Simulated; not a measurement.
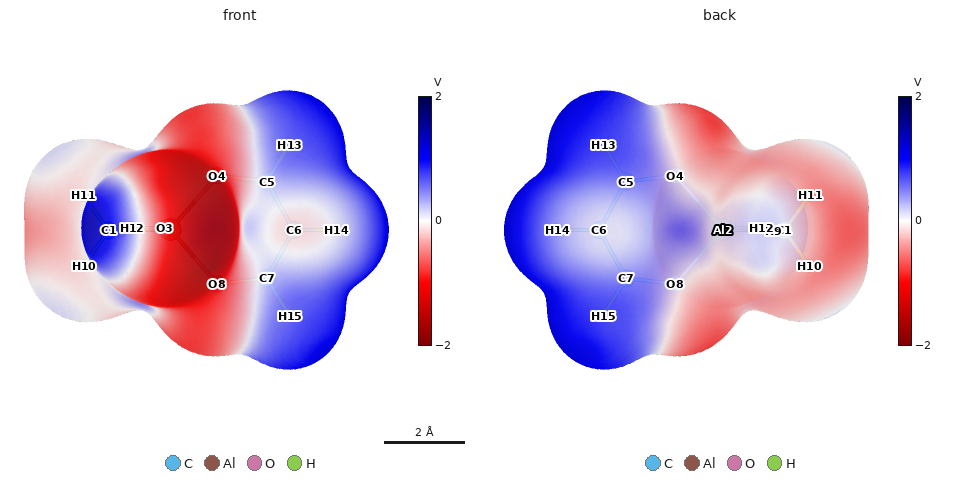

*C4H7AlO3 (SMILES [CH3][Al-]1([OH])[O]C=CC=[O+]1). The electrostatic potential painted on the density surface at 0.001 e/bohr³, seen from the front and from behind; the colour scale runs from red (negative) to blue (positive).*

Geometry: PBE0-D4/def2-TZVP.

Computed with an electronic-structure code, RKS PBE0-D4/def2-TZVPP.

The calculation's input:

```
crystal:
  periodic: [false, false, false]
  atoms:
    - {symbol: C, position_ang: [-1.757455, 1.711431, -0.091653]}
    - {symbol: Al, position_ang: [-0.746860, 0.175588, 0.542925]}
    - {symbol: O, position_ang: [-1.189788, -0.723254, 1.926844]}
    - {symbol: O, position_ang: [1.041669, 0.573947, 0.740999]}
    - {symbol: C, position_ang: [2.004777, -0.060944, 0.222137]}
    - {symbol: C, position_ang: [1.891399, -1.097978, -0.695772]}
    - {symbol: C, position_ang: [0.651450, -1.522025, -1.157868]}
    - {symbol: O, position_ang: [-0.468571, -1.056659, -0.798852]}
    - {symbol: H, position_ang: [-1.308120, 2.156277, -0.984918]}
    - {symbol: H, position_ang: [-2.786051, 1.440669, -0.350184]}
    - {symbol: H, position_ang: [-1.815335, 2.499803, 0.665504]}
    - {symbol: H, position_ang: [-1.949913, -0.518460, 2.465065]}
    - {symbol: H, position_ang: [3.006201, 0.258942, 0.528263]}
    - {symbol: H, position_ang: [2.786832, -1.568125, -1.076147]}
    - {symbol: H, position_ang: [0.617763, -2.320012, -1.906843]}
basis:
  gaussian: {orbitals: def2-TZVPP}
hamiltonian: {xc: pbe0, dispersion: d4}
output: {orbitals: {seedname: orbitals}}
```

Launched as:

```sh
dft run in.yaml --threads 2 --pin off --events-out ev --progress --plain --max-ram 32768MiB --backend cuda --devices 0, --max-vram 18GiB
```

> Which sites attract a positive test charge, and which a negative one?

A positive charge is drawn to the negative regions and a negative charge to the positive ones. The most negative region (about −1.7 V) lies over O3, the most positive (about +1.3 V) over H12. O3 is a likely acceptor of a hydrogen bond.

Time and hardware: the PBE0-D4/def2-TZVPP single point behind this (15 atoms in its input) needed 13 s (wall time) on one NVIDIA H100 GPU, with 2 threads of AMD EPYC 7R13. The host and GPU were shared, and the program was a development build.
